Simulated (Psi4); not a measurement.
**Run report: C$_{2}$H$_{6}$O$_{2}$Si, energy and gradient calculation**

System: C$_{2}$H$_{6}$O$_{2}$Si.
Method: B3LYP/cc-pVDZ, RKS (Psi4 1.11).

The geometry comes from this level: PBE0-D4/def2-TZVP.

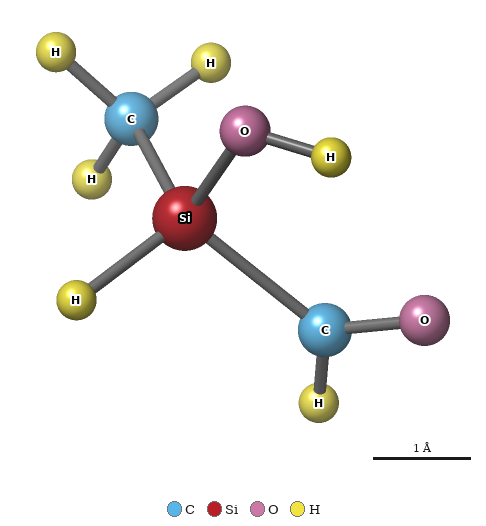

Fig. 1: The structure (ball-and-stick view, seen at a tilt).

**Summary**

```tsv
quantity	value
outcome	converged
total energy	−519.812537 hartree
basis functions	104
largest force	1.334 eV/Å
HOMO	−6.65 eV
LUMO	−1.53 eV
dipole moment	1.97 D
hardware	1 thread of Intel Xeon @ 2.90GHz (Ice Lake), 16 GiB of memory available, shared host
wall time	13 s
peak memory	0.88 GiB
```

**The input (c2h6o2si.in)**
```
memory 1600 MB

molecule system {
  0 1
  C     -0.779100     1.235800     0.657000
  Si     0.265400    -0.286900     0.455400
  O      1.858100     0.067700     0.295800
  C     -0.143700    -1.216200    -1.180100
  O      0.753700    -1.390800    -1.974700
  H     -0.667500     1.907800    -0.196500
  H     -0.483600     1.778200     1.558400
  H     -1.835100     0.970600     0.757100
  H      0.023600    -1.223400     1.587900
  H      2.235200    -0.300300    -0.512000
  H     -1.161500    -1.599600    -1.427500
  symmetry c1
}

set {
  basis cc-pVDZ
  scf_type df
  guess sad
}

E, wfn = gradient('b3lyp', return_wfn=True)
print_variables()
```

Launch command:
```bash
psi4 c2h6o2si.in c2h6o2si.out -n 1
```

**The program's output**
```
Psi4 1.11 release

gradient() will perform analytic gradient computation.

   => Loading Basis Set <=

    Name: CC-PVDZ
    Role: ORBITAL
    Keyword: BASIS

         ---------------------------------------------------------
                                   SCF
                              RKS Reference
                        1 Threads,   1525 MiB Core
         ---------------------------------------------------------

  ==> Geometry <==

    Molecular point group: c1
    Full point group: C1

    Geometry (in Angstrom), charge = 0, multiplicity = 1:

       Center              X                  Y                   Z               Mass
    ------------   -----------------  -----------------  -----------------  -----------------
         C           -1.181519978303     1.540297557783     0.863736736911    12.000000000000
         SI          -0.137019978303     0.017597557783     0.662136736911    27.976926534650
         O            1.455680021697     0.372197557783     0.502536736911    15.994914619570
         C           -0.546119978303    -0.911702442217    -0.973363263089    12.000000000000
         O            0.351280021697    -1.086302442217    -1.767963263089    15.994914619570
         H           -1.069919978303     2.212297557783     0.010236736911     1.007825032230
         H           -0.886019978303     2.082697557783     1.765136736911     1.007825032230
         H           -2.237519978303     1.275097557783     0.963836736911     1.007825032230
         H           -0.378819978303    -0.918902442217     1.794636736911     1.007825032230
         H            1.832780021697     0.004197557783    -0.305263263089     1.007825032230
         H           -1.563919978303    -1.295102442217    -1.220763263089     1.007825032230

  Running in c1 symmetry.

  Rotational constants: A =      0.20263  B =      0.09817  C =      0.07606 [cm^-1]
  Rotational constants: A =   6074.63631  B =   2942.98527  C =   2280.22215 [MHz]
  Nuclear repulsion =  228.974958708330121

  Charge       = 0
  Multiplicity = 1
  Electrons    = 48
  Nalpha       = 24
  Nbeta        = 24

  ==> Algorithm <==

  SCF Algorithm Type is DF.
  DIIS enabled.
  MOM disabled.
  Fractional occupation disabled.
  Guess Type is SAD.
  Energy threshold   = 1.00e-08
  Density threshold  = 1.00e-08
  Integral threshold = 1.00e-12

  ==> Primary Basis <==

  Basis Set: CC-PVDZ
    Blend: CC-PVDZ
    Number of shells: 50
    Number of basis functions: 104
    Number of Cartesian functions: 109
    Spherical Harmonics?: true
    Max angular momentum: 2

  ==> DFT Potential <==

   => LibXC <=

    Version 7.1.2

   => Composite Functional: B3LYP <=

    B3LYP Hyb-GGA Exchange-Correlation Functional

    Deriv               =              1
    GGA                 =           TRUE
    Meta                =          FALSE

    Exchange Hybrid     =           TRUE
    MP2 Hybrid          =          FALSE

   => Exchange Functionals <=

    0.0800   Slater exchange
    0.7200         Becke 88

   => Exact (HF) Exchange <=

    0.2000               HF

   => Correlation Functionals <=

    0.1900   Vosko, Wilk & Nusair (VWN5_RPA)
    0.8100   Lee, Yang & Parr

   => LibXC Density Thresholds  <==

    XC_HYB_GGA_XC_B3LYP:  1.00E-15

   => Molecular Quadrature <=

    Radial Scheme          =       TREUTLER
    Pruning Scheme         =           NONE
    Nuclear Scheme         =       TREUTLER

    Blocking Scheme        =         OCTREE
    BS radius alpha        =              1
    Pruning alpha          =              1
    Radial Points          =             75
    Spherical Points       =            302
    Total Points           =         236458
    Total Blocks           =           1800
    Max Points             =            256
    Max Functions          =            104
    Weights Tolerance      =       1.00E-15

   => Loading Basis Set <=

    Name: (CC-PVDZ AUX)
    Role: JKFIT
    Keyword: DF_BASIS_SCF

  ==> Integral Setup <==

  DFHelper Memory: AOs need 0.046 GiB; user supplied 0.549 GiB.
  SCF_SUBTYPE=INCORE selected. In-core MEM_DF algorithm will be used.
  Using in-core AOs.

  ==> MemDFJK: Density-Fitted J/K Matrices <==

    J tasked:                   Yes
    K tasked:                   Yes
    wK tasked:                   No
    Memory [MiB]:               562
    Algorithm:                 Core
    Schwarz Cutoff:           1E-12
    Mask sparsity (%):       0.7396
    Fitting Condition:        1E-10

   => Auxiliary Basis Set <=

  Basis Set: (CC-PVDZ AUX)
    Blend: CC-PVDZ-JKFIT
    Number of shells: 186
    Number of basis functions: 530
    Number of Cartesian functions: 604
    Spherical Harmonics?: true
    Max angular momentum: 3

  Cached 100.0% of DFT collocation blocks in 0.569 [GiB].

  Minimum eigenvalue in the overlap matrix is 6.6402152427E-03.
  Reciprocal condition number of the overlap matrix is 1.3032865037E-03.
    Using symmetric orthogonalization.

  ==> Pre-Iterations <==

  SCF Guess: Superposition of Atomic Densities via on-the-fly atomic UHF (no occupation information).

   -------------------------
    Irrep   Nso     Nmo
   -------------------------
     A        104     104
   -------------------------
    Total     104     104
   -------------------------

  ==> Iterations <==

                           Total Energy        Delta E     RMS |[F,P]|

   @DF-RKS iter SAD:  -519.08751108131344   -5.19088e+02   0.00000e+00
   @DF-RKS iter   1:  -519.39912834831364   -3.11617e-01   9.26082e-03 ADIIS/DIIS
   @DF-RKS iter   2:  -518.99459072136949    4.04538e-01   1.30562e-02 ADIIS/DIIS
   @DF-RKS iter   3:  -519.78145224140530   -7.86862e-01   2.50145e-03 ADIIS/DIIS
   @DF-RKS iter   4:  -519.80878009444132   -2.73279e-02   9.11016e-04 ADIIS/DIIS
   @DF-RKS iter   5:  -519.81189709898365   -3.11700e-03   3.88363e-04 ADIIS/DIIS
   @DF-RKS iter   6:  -519.81250913726728   -6.12038e-04   7.00925e-05 DIIS
   @DF-RKS iter   7:  -519.81253556330978   -2.64260e-05   1.54461e-05 DIIS
   @DF-RKS iter   8:  -519.81253676948461   -1.20617e-06   3.85718e-06 DIIS
   @DF-RKS iter   9:  -519.81253686112814   -9.16435e-08   7.03010e-07 DIIS
   @DF-RKS iter  10:  -519.81253686426078   -3.13264e-09   1.38704e-07 DIIS
   @DF-RKS iter  11:  -519.81253686440220   -1.41426e-10   3.65156e-08 DIIS
   @DF-RKS iter  12:  -519.81253686441732   -1.51203e-11   9.48153e-09 DIIS
  Energy and wave function converged.

  ==> Post-Iterations <==

   Electrons on quadrature grid:
      Ntotal   =   48.0000237854 ; deviation = 2.379e-05

    Orbital Energies [Eh]
    ---------------------

    Doubly Occupied:

       1A    -66.161672     2A    -19.161950     3A    -19.136102
       4A    -10.269658     5A    -10.181764     6A     -5.306942
       7A     -3.666929     8A     -3.665065     9A     -3.664048
      10A     -1.063843    11A     -1.002615    12A     -0.714776
      13A     -0.617343    14A     -0.542167    15A     -0.494443
      16A     -0.457015    17A     -0.429589    18A     -0.413510
      19A     -0.404425    20A     -0.385222    21A     -0.362369
      22A     -0.357789    23A     -0.300189    24A     -0.244234

    Virtual:

      25A     -0.056214    26A      0.036858    27A      0.061108
      28A      0.073363    29A      0.106681    30A      0.117064
      31A      0.119416    32A      0.121466    33A      0.145301
      34A      0.174913    35A      0.247770    36A      0.307336
      37A      0.315133    38A      0.339390    39A      0.370193
      40A      0.392803    41A      0.430552    42A      0.448861
      43A      0.498309    44A      0.509644    45A      0.538011
      46A      0.575840    47A      0.597663    48A      0.604285
      49A      0.629952    50A      0.635064    51A      0.642371
      52A      0.696528    53A      0.744105    54A      0.754517
      55A      0.831249    56A      0.844252    57A      0.872152
      58A      0.934356    59A      0.966164    60A      1.021227
      61A      1.031863    62A      1.041604    63A      1.079912
      64A      1.114925    65A      1.132922    66A      1.173153
      67A      1.202548    68A      1.296847    69A      1.344654
      70A      1.406650    71A      1.441837    72A      1.463185
      73A      1.479542    74A      1.528977    75A      1.554736
      76A      1.620718    77A      1.638921    78A      1.652944
      79A      1.664048    80A      1.723038    81A      1.752421
      82A      1.758814    83A      1.814097    84A      1.913156
      85A      1.964934    86A      1.976067    87A      2.109049
      88A      2.112556    89A      2.156130    90A      2.166429
      91A      2.335148    92A      2.417454    93A      2.446655
      94A      2.456332    95A      2.653283    96A      2.708230
      97A      2.733112    98A      2.910184    99A      2.918246
     100A      3.024871   101A      3.059541   102A      3.214811
     103A      3.416476   104A      3.648433

    Final Occupation by Irrep:
              A
    DOCC [    24 ]
    NA   [    24 ]
    NB   [    24 ]

  @DF-RKS Final Energy:  -519.81253686441732

   => Energetics <=

    Nuclear Repulsion Energy =            228.9749587083301208
    One-Electron Energy =               -1169.9159807554003692
    Two-Electron Energy =                 462.5463098574351193
    DFT Exchange-Correlation Energy =     -41.4178246747822456
    Empirical Dispersion Energy =           0.0000000000000000
    VV10 Nonlocal Energy =                  0.0000000000000000
    Total Energy =                       -519.8125368644173250

Computation Completed

Properties will be evaluated at   0.000000,   0.000000,   0.000000 [a0]

Properties computed using the SCF density matrix

 Multipole Moments:

 ------------------------------------------------------------------------------------
     Multipole            Electronic (a.u.)      Nuclear  (a.u.)        Total (a.u.)
 ------------------------------------------------------------------------------------

 L = 1.  Multiply by 2.5417464519 to convert [e a0] to [Debye]
 Dipole X            :          3.2981468           -4.0286296           -0.7304828
 Dipole Y            :         -2.9564161            3.1471173            0.1907013
 Dipole Z            :         -2.6443947            2.8280949            0.1837002
 Magnitude           :                                                    0.7769928

 ------------------------------------------------------------------------------------

	total time  =          9 seconds =       0.15 minutes

         ------------------------------------------------------------
                                   SCF GRAD
         ------------------------------------------------------------

  ==> Geometry <==

    Molecular point group: c1
    Full point group: C1

    Geometry (in Angstrom), charge = 0, multiplicity = 1:

       Center              X                  Y                   Z               Mass
    ------------   -----------------  -----------------  -----------------  -----------------
         C           -1.181519978303     1.540297557783     0.863736736911    12.000000000000
         SI          -0.137019978303     0.017597557783     0.662136736911    27.976926534650
         O            1.455680021697     0.372197557783     0.502536736911    15.994914619570
         C           -0.546119978303    -0.911702442217    -0.973363263089    12.000000000000
         O            0.351280021697    -1.086302442217    -1.767963263089    15.994914619570
         H           -1.069919978303     2.212297557783     0.010236736911     1.007825032230
         H           -0.886019978303     2.082697557783     1.765136736911     1.007825032230
         H           -2.237519978303     1.275097557783     0.963836736911     1.007825032230
         H           -0.378819978303    -0.918902442217     1.794636736911     1.007825032230
         H            1.832780021697     0.004197557783    -0.305263263089     1.007825032230
         H           -1.563919978303    -1.295102442217    -1.220763263089     1.007825032230

  Nuclear repulsion =  228.974958708330121

  ==> Basis Set <==

  Basis Set: CC-PVDZ
    Blend: CC-PVDZ
    Number of shells: 50
    Number of basis functions: 104
    Number of Cartesian functions: 109
    Spherical Harmonics?: true
    Max angular momentum: 2

  ==> DFJKGrad: Density-Fitted SCF Gradients <==

    Gradient:                    1
    J tasked:                  Yes
    K tasked:                  Yes
    wK tasked:                  No
    Integrals threads:           1
    Memory [MiB]:             1144
    Schwarz Cutoff:          1E-12
    Fitting Condition:       1E-10

   => Auxiliary Basis Set <=

  Basis Set: (CC-PVDZ AUX)
    Blend: CC-PVDZ-JKFIT
    Number of shells: 186
    Number of basis functions: 530
    Number of Cartesian functions: 604
    Spherical Harmonics?: true
    Max angular momentum: 3

  ==> DFT Potential <==

   => LibXC <=

    Version 7.1.2

   => Composite Functional: B3LYP <=

    B3LYP Hyb-GGA Exchange-Correlation Functional

    Deriv               =              1
    GGA                 =           TRUE
    Meta                =          FALSE

    Exchange Hybrid     =           TRUE
    MP2 Hybrid          =          FALSE

   => Exchange Functionals <=

    0.0800   Slater exchange
    0.7200         Becke 88

   => Exact (HF) Exchange <=

    0.2000               HF

   => Correlation Functionals <=

    0.1900   Vosko, Wilk & Nusair (VWN5_RPA)
    0.8100   Lee, Yang & Parr

   => LibXC Density Thresholds  <==

    XC_HYB_GGA_XC_B3LYP:  1.00E-15

   => Molecular Quadrature <=

    Radial Scheme          =       TREUTLER
    Pruning Scheme         =           NONE
    Nuclear Scheme         =       TREUTLER

    Blocking Scheme        =         OCTREE
    BS radius alpha        =              1
    Pruning alpha          =              1
    Radial Points          =             75
    Spherical Points       =            302
    Total Points           =         236458
    Total Blocks           =           1800
    Max Points             =            256
    Max Functions          =            104
    Weights Tolerance      =       1.00E-15

  -Total Gradient:
     Atom            X                  Y                   Z
    ------   -----------------  -----------------  -----------------
       1        0.000470208539    -0.000796082584    -0.000203577775
       2        0.020286107061     0.007754662458    -0.003298604189
       3       -0.023917799027    -0.009304755147    -0.003741233172
       4        0.007311613957    -0.001346171176    -0.006628279517
       5       -0.013605429616     0.001534333636     0.010051980683
       6       -0.000630080643    -0.004104338565     0.005072787784
       7       -0.001497486639    -0.003538171294    -0.005436241165
       8        0.006283314526     0.001457292434    -0.000700000139
       9        0.000596477329     0.002350820258    -0.002921907452
      10       -0.002358281091     0.003507843145     0.006766095993
      11        0.007085857609     0.002332574539     0.001040763083

	total time  =          3 seconds =       0.05 minutes

  Variable Map:
  ----------------------------------------------------------------------------
  "CURRENT ENERGY"              =>    -519.812536864417
  "CURRENT REFERENCE ENERGY"    =>    -519.812536864417
  "DD SOLVATION ENERGY"         =>       0.000000000000
  "DFT FUNCTIONAL TOTAL ENERGY" =>    -519.812536864417
  "DFT TOTAL ENERGY"            =>    -519.812536864417
  "DFT VV10 ENERGY"             =>       0.000000000000
  "DFT XC ENERGY"               =>     -41.417824674782
  "GRID ELECTRONS ALPHA"        =>      24.000011892678
  "GRID ELECTRONS BETA"         =>      24.000011892678
  "GRID ELECTRONS TOTAL"        =>      48.000023785356
  "NUCLEAR REPULSION ENERGY"    =>     228.974958708330
  "ONE-ELECTRON ENERGY"         =>   -1169.915980755400
  "PCM POLARIZATION ENERGY"     =>       0.000000000000
  "PE ENERGY"                   =>       0.000000000000
  "SCF ITERATION ENERGY"        =>    -519.812536864417
  "SCF ITERATIONS"              =>      12.000000000000
  "SCF TOTAL ENERGY"            =>    -519.812536864417
  "TWO-ELECTRON ENERGY"         =>     462.546309857435
  "XC GRID RADIAL POINTS"       =>      75.000000000000
  "XC GRID SPHERICAL POINTS"    =>     302.000000000000
  "XC GRID TOTAL POINTS"        =>  236458.000000000000

  Array Variable Map:
  ----------------------------------------------------------------------------
  "CURRENT DIPOLE"              =>      -0.730482758857 ... 0.183700202992 1 by 3
  "CURRENT GRADIENT"            =>       0.000470208539 ... 0.001040763083 11 by 3
  "DFT TOTAL GRADIENT"          =>       0.000470208539 ... 0.001040763083 11 by 3
  "SCF DIPOLE"                  =>      -0.730482758857 ... 0.183700202992 1 by 3
  "SCF TOTAL ENERGIES"          =>    -519.087511081313 ... -519.812536864417 1 by 13
  "SCF TOTAL GRADIENT"          =>       0.000470208539 ... 0.001040763083 11 by 3

    Psi4 run time: 0:00:11.83
```

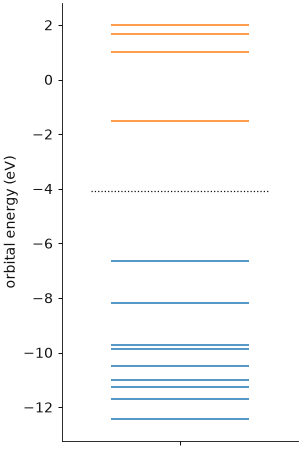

Fig. 2: Orbital energies near the frontier; the dotted line parts filled from empty levels, and levels within 0.02 eV of each other stand side by side. Highest filled −6.65 eV, lowest empty −1.53 eV, 5.12 eV apart.
